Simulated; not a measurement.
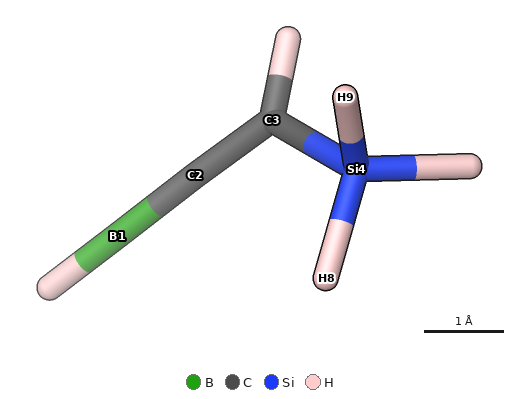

Fig. 1: The starting structure (stick view, seen at a tilt; atoms are numbered from 1 in the order of the input).

# Run report: C$_{2}$H$_{5}$BSi, nudged elastic band

System: C$_{2}$H$_{5}$BSi, SMILES B=C=C[SiH3].
Method: RKS PBE/def2-SVP.

It belongs to a series of runs on one base structure; here: band between the two ends. Figures and captions count atoms from 1; the log counts them from 0 in places.

Input file:
```yaml
crystal:
  periodic: [false, false, false]
  atoms:
    - { symbol: B, position_ang: [-0.122951, 1.974414, -1.620474] }
    - { symbol: C, position_ang: [0.333326, 1.070514, -0.684894] }
    - { symbol: C, position_ang: [0.733983, 0.170834, 0.22003] }
    - { symbol: Si, position_ang: [-0.347438, -1.2658, 0.831503] }
    - { symbol: H, position_ang: [-0.508561, 2.76079, -2.428608] }
    - { symbol: H, position_ang: [1.756182, 0.247601, 0.6578] }
    - { symbol: H, position_ang: [0.357311, -2.56865, 0.552765] }
    - { symbol: H, position_ang: [-1.681173, -1.236389, 0.147241] }
    - { symbol: H, position_ang: [-0.52068, -1.153305, 2.324636] }
basis:
  gaussian: { orbitals: def2-SVP }
hamiltonian:
  xc: pbe
neb:
  order_check: false
  images: 5
  f_tol: 0.03
  max_iterations: 60
  final_atoms:
    - { symbol: B, position_ang: [-0.07358191, 2.25976168, -1.20051057] }
    - { symbol: C, position_ang: [0.31922713, 1.00682555, -0.78002087] }
    - { symbol: C, position_ang: [0.66667441, -0.21107097, -0.35009077] }
    - { symbol: Si, position_ang: [-0.33853223, -1.21460643, 0.91012125] }
    - { symbol: H, position_ang: [-0.40783038, 3.34298183, -1.56873208] }
    - { symbol: H, position_ang: [1.597534, -0.68616846, -0.73743198] }
    - { symbol: H, position_ang: [0.53185157, -1.52826185, 2.10017201] }
    - { symbol: H, position_ang: [-0.74455232, -2.5262254, 0.28801859] }
    - { symbol: H, position_ang: [-1.55079127, -0.44322696, 1.33847341] }
  initial_path:
    images:
      - { positions_ang: [[-0.122951, 1.974414, -1.620474], [0.333326, 1.070514, -0.684894], [0.733983, 0.170834, 0.22003], [-0.347438, -1.2658, 0.831503], [-0.508561, 2.76079, -2.428608], [1.756182, 0.247601, 0.6578], [0.357311, -2.56865, 0.552765], [-1.681173, -1.236389, 0.147241], [-0.52068, -1.153305, 2.324636]] }
      - { positions_ang: [[-0.10866592, 2.06038783, -1.4775585], [0.32603285, 1.04627635, -0.71207889], [0.71115473, 0.04730548, 0.03509281], [-0.34485994, -1.25205893, 0.85499103], [-0.47070566, 2.9308928, -2.13840064], [1.70203008, -0.04820502, 0.20541706], [0.41419616, -2.2242746, 1.04918834], [-1.38400506, -1.64418923, 0.18407892], [-0.84517824, -0.91612569, 1.99926886]] }
      - { positions_ang: [[-0.09438083, 2.14636167, -1.33464299], [0.3187397, 1.0220387, -0.73926377], [0.68832645, -0.07622305, -0.14984437], [-0.34228187, -1.23831786, 0.87847907], [-0.43285033, 3.10099561, -1.84819328], [1.64787816, -0.34401104, -0.24696588], [0.47108132, -1.8798992, 1.54561168], [-1.08683712, -2.05198945, 0.22091684], [-1.16967648, -0.67894638, 1.67390172]] }
      - { positions_ang: [[-0.08009575, 2.2323355, -1.19172749], [0.31144655, 0.99780105, -0.76644866], [0.66549818, -0.19975157, -0.33478156], [-0.33970381, -1.22457679, 0.9019671], [-0.39499499, 3.27109841, -1.55798593], [1.59372624, -0.63981706, -0.69934881], [0.52796648, -1.5355238, 2.04203501], [-0.78966917, -2.45978968, 0.25775475], [-1.49417472, -0.44176707, 1.34853458]] }
      - { positions_ang: [[-0.07792447, 2.24147756, -1.19465518], [0.31404007, 1.00080922, -0.77097273], [0.66589026, -0.20352471, -0.33988463], [-0.33931328, -1.22125334, 0.90468515], [-0.39927345, 3.29505955, -1.56156798], [1.59499549, -0.65526753, -0.7120432], [0.52926151, -1.53310315, 2.06141401], [-0.77463022, -2.48193492, 0.2678427], [-1.5130469, -0.4422537, 1.34518086]] }
      - { positions_ang: [[-0.07575319, 2.25061962, -1.19758288], [0.3166336, 1.00381738, -0.7754968], [0.66628234, -0.20729784, -0.3449877], [-0.33892276, -1.21792988, 0.9074032], [-0.40355192, 3.31902069, -1.56515003], [1.59626475, -0.67071799, -0.72473759], [0.53055654, -1.5306825, 2.08079301], [-0.75959127, -2.50408016, 0.27793065], [-1.53191909, -0.44274033, 1.34182713]] }
      - { positions_ang: [[-0.07358191, 2.25976168, -1.20051057], [0.31922713, 1.00682555, -0.78002087], [0.66667441, -0.21107097, -0.35009077], [-0.33853223, -1.21460643, 0.91012125], [-0.40783038, 3.34298183, -1.56873208], [1.597534, -0.68616846, -0.73743198], [0.53185157, -1.52826185, 2.10017201], [-0.74455232, -2.5262254, 0.28801859], [-1.55079127, -0.44322696, 1.33847341]] }
```

Hardware: 1 thread of Arm Neoverse V2, 24 GiB of memory available, shared host.

Launched with:
```bash
dft run input.yaml --threads 1 --pin off --max-ram 2048MiB --backend cpu --events-out ev --progress --plain --runs-dir out
```

What the program printed:
```
Engine: dft, aarch64-unknown-linux-gnu
Functional definition: PBE
  parameter kappa = 0.804
  parameter beta = 0.06672455060314922
  exchange = pbe_x(kappa = kappa, mu = beta*pi^2/3)
  correlation = pbe_c(beta = beta)
956 factors; their error is unknown
mean field evaluation 1: about -10686.0610 eV, gradient 5.0e1 eV
mean field evaluation 2: about -10658.6984 eV, gradient 1.0e2 eV
mean field evaluation 4: about -10692.2323 eV, gradient 2.0e1 eV
mean field evaluation 8: about -10693.3900 eV, gradient 2.7e-1 eV
mean field evaluation 16: about -10693.3361 eV, gradient 1.0e-4 eV
mean field -10693.33608558 eV, -392.9728529415 hartree, gradient 1.4e-5 eV, S^2 0.000000; 1 other end points of the search recorded, 0 dependent functions left out
the calculation of the forces begins
reference -10693.33612336 eV, -392.9728543299 hartree; 18, 18 occupied and 67, 67 virtual orbitals, 956 factors
956 factors; their error is unknown
mean field evaluation 32: about -10693.3360 eV, gradient 1.6e-1 eV
mean field -10693.33607226 eV, -392.9728524522 hartree, gradient 1.3e-5 eV, S^2 0.000000; 1 other end points of the search recorded, 0 dependent functions left out
[... from here on the field's lines of each further geometry are left out, up to the last ...]
NEB iter   1: max|band force component| = 5.593e0 eV/Å  barrier→ = 2.6923 eV  barrier← = 2.6923 eV  Δτ_max = 0.1955 Å  (282 SCF iters)
NEB iter   2: max|band force component| = 2.250e0 eV/Å  barrier→ = 0.5169 eV  barrier← = 0.5169 eV  Δτ_max = 0.1982 Å  (141 SCF iters)
NEB iter   3: max|band force component| = 1.732e0 eV/Å  barrier→ = 0.2172 eV  barrier← = 0.2172 eV  Δτ_max = 0.1669 Å  (143 SCF iters)
NEB iter   4: max|band force component| = 1.544e0 eV/Å  barrier→ = 0.1930 eV  barrier← = 0.1929 eV  Δτ_max = 0.1959 Å  (148 SCF iters)
NEB iter   5: max|band force component| = 1.051e0 eV/Å  barrier→ = 0.1080 eV  barrier← = 0.1080 eV  Δτ_max = 0.1982 Å  (140 SCF iters)
NEB iter   6: max|band force component| = 3.776e-1 eV/Å  barrier→ = 0.0909 eV  barrier← = 0.0909 eV  CI = image 3  Δτ_max = 0.1320 Å  (141 SCF iters)
NEB iter   7: max|band force component| = 2.222e-1 eV/Å  barrier→ = 0.0427 eV  barrier← = 0.0426 eV  CI = image 3  Δτ_max = 0.0725 Å  (151 SCF iters)
NEB iter   8: max|band force component| = 1.749e-1 eV/Å  barrier→ = 0.0285 eV  barrier← = 0.0285 eV  CI = image 3  Δτ_max = 0.0327 Å  (148 SCF iters)
NEB iter   9: max|band force component| = 1.506e-1 eV/Å  barrier→ = 0.0228 eV  barrier← = 0.0228 eV  CI = image 3  Δτ_max = 0.0544 Å  (147 SCF iters)
NEB iter  10: max|band force component| = 9.101e-2 eV/Å  barrier→ = 0.0212 eV  barrier← = 0.0212 eV  CI = image 3  Δτ_max = 0.0700 Å  (148 SCF iters)
NEB iter  11: max|band force component| = 1.644e-1 eV/Å  barrier→ = 0.0215 eV  barrier← = 0.0215 eV  CI = image 3  Δτ_max = 0.0336 Å  (147 SCF iters)
NEB iter  12: max|band force component| = 1.308e-1 eV/Å  barrier→ = 0.0214 eV  barrier← = 0.0214 eV  CI = image 3  Δτ_max = 0.0314 Å  (149 SCF iters)
the calculation of the forces begins
reference -10693.33169670 eV, -392.9726916530 hartree; 18, 18 occupied and 67, 67 virtual orbitals, 956 factors
956 factors; their error is unknown
mean field evaluation 672: about -10693.2615 eV, gradient 6.0e0 eV
mean field -10693.31504947 eV, -392.9720798788 hartree, gradient 1.6e-5 eV, S^2 0.000000; 2 other end points of the search recorded, 0 dependent functions left out
the calculation of the forces begins
reference -10693.31508715 eV, -392.9720812634 hartree; 18, 18 occupied and 67, 67 virtual orbitals, 956 factors
NEB iter  13: max|band force component| = 2.206e-2 eV/Å  barrier→ = 0.0210 eV  barrier← = 0.0210 eV  CI = image 3  Δτ_max = 0.0000 Å  (355 SCF iters)
```

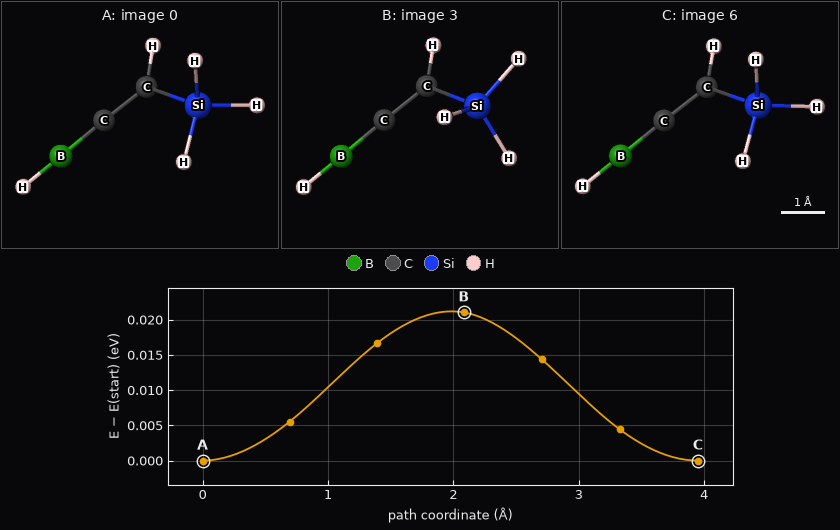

Fig. 2: Images of the last band (counted from 0; ball-and-stick, seen at a tilt) above the energy along the path; the line is a cubic interpolation that uses the forces. The highest image is number 3, 0.021 eV above the start and 0.021 eV above the end (the climbing image); start and end have the same energy. The path is 3.95 Å long. The band converged in 13 iterations.

```
Total energy: -10693.31508715 eV, -392.9720812634 hartree
Atom 0 at    -0.183001     2.089671    -1.417046 Å, force     0.003819     0.008312     0.015278 eV/Å
Atom 1 at     0.345493     1.012476    -0.737868 Å, force     0.015607     0.002569    -0.016969 eV/Å
Atom 2 at     0.818470    -0.045194    -0.069926 Å, force    -0.022158    -0.011245     0.010512 eV/Å
Atom 3 at    -0.333340    -1.223207     0.887940 Å, force     0.008659     0.010890    -0.006971 eV/Å
Atom 4 at    -0.624835     3.027193    -2.005458 Å, force    -0.005205    -0.006512    -0.003350 eV/Å
Atom 5 at     1.911297    -0.259252    -0.069258 Å, force     0.002727     0.002734    -0.003136 eV/Å
Atom 6 at     0.473384    -2.272990     1.604294 Å, force    -0.006238     0.001788     0.000152 eV/Å
Atom 7 at    -1.271543    -1.892376    -0.078915 Å, force     0.002649    -0.003437     0.005491 eV/Å
Atom 8 at    -1.135925    -0.436312     1.886235 Å, force     0.000139    -0.005099    -0.001008 eV/Å
Dipole moment:     0.048747    -0.080964     0.047859 e Å
this run last wrote the band of iteration 13 to [file]
```

The last band as extended XYZ (Å, eV, eV/Å):
```
9
Properties=species:S:1:pos:R:3:forces:R:3 image=0 energy=-10693.33609
B    -0.1230    1.9744   -1.6205   -0.0008   0.0015  -0.0011
C     0.3333    1.0705   -0.6849    0.0002  -0.0015  -0.0018
C     0.7340    0.1708    0.2200   -0.0069  -0.0046   0.0087
Si   -0.3474   -1.2658    0.8315    0.0060   0.0043  -0.0030
H    -0.5086    2.7608   -2.4286    0.0014   0.0016  -0.0009
H     1.7562    0.2476    0.6578    0.0013   0.0010  -0.0027
H     0.3573   -2.5686    0.5528   -0.0005  -0.0013   0.0005
H    -1.6812   -1.2364    0.1472   -0.0006  -0.0007   0.0010
H    -0.5207   -1.1533    2.3246    0.0000  -0.0003  -0.0008
9
Properties=species:S:1:pos:R:3:forces:R:3 image=1 energy=-10693.33054
B    -0.1569    2.0207   -1.5485   -0.0081  -0.0029  -0.0008
C     0.3393    1.0474   -0.7077    0.0120   0.0055  -0.0027
C     0.7811    0.0919    0.1172   -0.0129  -0.0037   0.0039
Si   -0.3410   -1.2639    0.8344    0.0038   0.0012  -0.0021
H    -0.5820    2.8675   -2.2711    0.0030   0.0005  -0.0064
H     1.8487    0.0885    0.4360    0.0038   0.0041   0.0058
H     0.4127   -2.5657    0.9126   -0.0027  -0.0006  -0.0049
H    -1.5715   -1.4154   -0.0096   -0.0031   0.0028   0.0032
H    -0.7305   -0.8711    2.2367    0.0043  -0.0071   0.0039
9
Properties=species:S:1:pos:R:3:forces:R:3 image=2 energy=-10693.31944
B    -0.1847    2.0429   -1.4859   -0.0048  -0.0023  -0.0018
C     0.3495    1.0201   -0.7316    0.0104   0.0055   0.0040
C     0.8208    0.0184    0.0190   -0.0215  -0.0030  -0.0057
Si   -0.3345   -1.2401    0.8592    0.0091  -0.0037   0.0065
H    -0.6389    2.9334   -2.1345    0.0029  -0.0003  -0.0066
H     1.9170   -0.0818    0.1870    0.0067   0.0043   0.0074
H     0.4402   -2.4599    1.2820   -0.0024   0.0000  -0.0063
H    -1.4374   -1.6286   -0.0822   -0.0048   0.0044  -0.0005
H    -0.9319   -0.6045    2.0870    0.0045  -0.0050   0.0029
9
Properties=species:S:1:pos:R:3:forces:R:3 image=3 energy=-10693.31505
B    -0.1830    2.0897   -1.4170    0.0038   0.0083   0.0153
C     0.3455    1.0125   -0.7379    0.0156   0.0026  -0.0170
C     0.8185   -0.0452   -0.0699   -0.0222  -0.0112   0.0105
Si   -0.3333   -1.2232    0.8879    0.0087   0.0109  -0.0070
H    -0.6248    3.0272   -2.0055   -0.0052  -0.0065  -0.0034
H     1.9113   -0.2593   -0.0693    0.0027   0.0027  -0.0031
H     0.4734   -2.2730    1.6043   -0.0062   0.0018   0.0002
H    -1.2715   -1.8924   -0.0789    0.0026  -0.0034   0.0055
H    -1.1359   -0.4363    1.8862    0.0001  -0.0051  -0.0010
9
Properties=species:S:1:pos:R:3:forces:R:3 image=4 energy=-10693.32171
B    -0.1631    2.1480   -1.3399   -0.0058  -0.0002   0.0075
C     0.3439    1.0114   -0.7466    0.0151  -0.0019  -0.0078
C     0.7921   -0.1054   -0.1625   -0.0187   0.0004   0.0052
Si   -0.3297   -1.2106    0.9070    0.0083   0.0055  -0.0130
H    -0.5971    3.1286   -1.8598    0.0053   0.0018   0.0031
H     1.8459   -0.4299   -0.3208   -0.0026  -0.0026  -0.0067
H     0.5026   -2.0646    1.8265   -0.0059   0.0084   0.0029
H    -1.1159   -2.1190   -0.0025    0.0074  -0.0055   0.0097
H    -1.2786   -0.3586    1.6986   -0.0031  -0.0059  -0.0008
9
Properties=species:S:1:pos:R:3:forces:R:3 image=5 energy=-10693.33166
B    -0.1239    2.2098   -1.2706   -0.0021   0.0013   0.0019
C     0.3326    1.0121   -0.7629    0.0037  -0.0001  -0.0019
C     0.7337   -0.1586   -0.2551   -0.0041   0.0004  -0.0023
Si   -0.3323   -1.2102    0.9146    0.0014   0.0021  -0.0013
H    -0.5127    3.2436   -1.7185    0.0037   0.0008   0.0040
H     1.7290   -0.5709   -0.5405   -0.0035  -0.0024  -0.0038
H     0.5320   -1.8135    1.9907   -0.0011   0.0042   0.0024
H    -0.9396   -2.3412    0.1241    0.0049  -0.0048   0.0045
H    -1.4189   -0.3710    1.5181   -0.0030  -0.0016  -0.0037
9
Properties=species:S:1:pos:R:3:forces:R:3 image=6 energy=-10693.33607
B    -0.0736    2.2598   -1.2005   -0.0042  -0.0018   0.0039
C     0.3192    1.0068   -0.7800    0.0020   0.0072  -0.0115
C     0.6667   -0.2111   -0.3501   -0.0019   0.0003   0.0113
Si   -0.3385   -1.2146    0.9101   -0.0017  -0.0056   0.0014
H    -0.4078    3.3430   -1.5687    0.0030  -0.0034   0.0010
H     1.5975   -0.6862   -0.7374    0.0015  -0.0014  -0.0036
H     0.5319   -1.5283    2.1002    0.0000   0.0025  -0.0007
H    -0.7446   -2.5262    0.2880    0.0004   0.0017  -0.0015
H    -1.5508   -0.4432    1.3385    0.0010   0.0006  -0.0003
```

Key numbers:

```json
{"quantity": "outcome", "value": "converged"}
{"quantity": "barrier, forward", "value": "0.021 eV"}
{"quantity": "barrier, backward", "value": "0.021 eV"}
{"quantity": "wall time", "value": "2.3 min"}
{"quantity": "peak memory", "value": "0.11 GiB"}
```

Notes:

The order of the saddle point was not checked.
